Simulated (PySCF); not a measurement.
**C₂H₅CuN₂ (SMILES CC#[N]->[Cu][NH2]): density, localisation and related maps**

```xyz
10

Cu    0.0141    0.1287   -1.7426
N    -0.0021    0.0829    0.0995
C     0.0012    0.0314    1.2551
C     0.0038   -0.0402    2.7005
H    -0.0166    0.9712    3.1322
H     0.9085   -0.5596    3.0495
H    -0.8795   -0.5943    3.0507
N     0.0327    0.2668   -3.5572
H     0.8397   -0.1896   -3.9866
H    -0.7772   -0.1741   -3.9967
```

Geometry: PBE0-D3(BJ)/def2-SVP.

The calculation used B3LYP/def2-SVPD, SCF density, gas phase (PySCF 2.14.0).

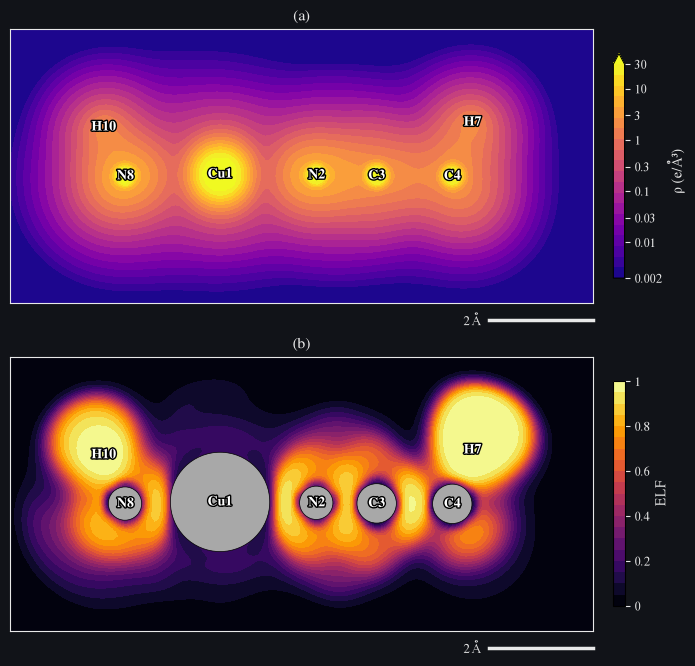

Figure 1. (a) electron density; (b) ELF on the plane of atoms Cu1, N8 and H10. Grey discs cover the atomic cores in the ELF map.

Q: What do the fields say about this system?

A: Atoms in the plane: Cu, N, C and H. C–N (1.16 Å): ρ is about 3.5 e/Å³ halfway; the ELF peaks at about 0.85 between the atoms (a multiple bond). C–C (1.45 Å): ρ at the midpoint is about 1.8 e/Å³; the ELF peaks at about 0.95 between the atoms; localised, covalent bonding. Cu–N (1.82 Å): ρ is about 0.87 e/Å³ halfway; the ELF peaks at about 0.90 in the valence shell of N, 0.6 Å from its nucleus, and is about 0.25 at the midpoint. N–H (1.02 Å): ρ at the midpoint is about 2.7 e/Å³; the ELF climbs to about 1 towards the hydrogen, as it does in any bond to H (an ordinary covalent bond to hydrogen). C–H (1.10 Å): ρ at the midpoint is about 1.9 e/Å³; the ELF climbs to about 1 towards the hydrogen; a covalent bond by its length.

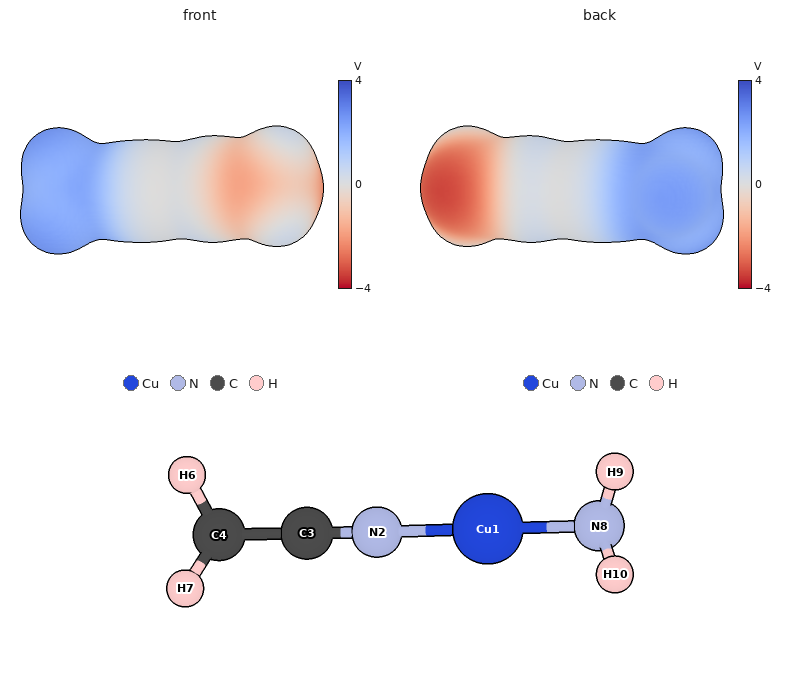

Figure 2. The electrostatic potential painted on the density surface at 0.004 e/bohr³, seen from the front and from behind; the colour scale runs from red (negative) to blue (positive). The bare structure is drawn below in the same view.

Q: Describe the electrostatic potential map.

A: The most negative region (about −3.3 V) lies over N8, the most positive (about +2.5 V) over H5, H6 and H7. N8 is a likely acceptor of a hydrogen bond.

Q: How polar is the molecule by this calculation?

A: Its dipole moment is 8.66 D.

The TDDFT B3LYP/def2-SVPD run behind this (10 atoms in its input) took 45 s of wall time on one thread of Arm Neoverse N1, with a peak memory of 0.76 GiB. The host was shared with other jobs.
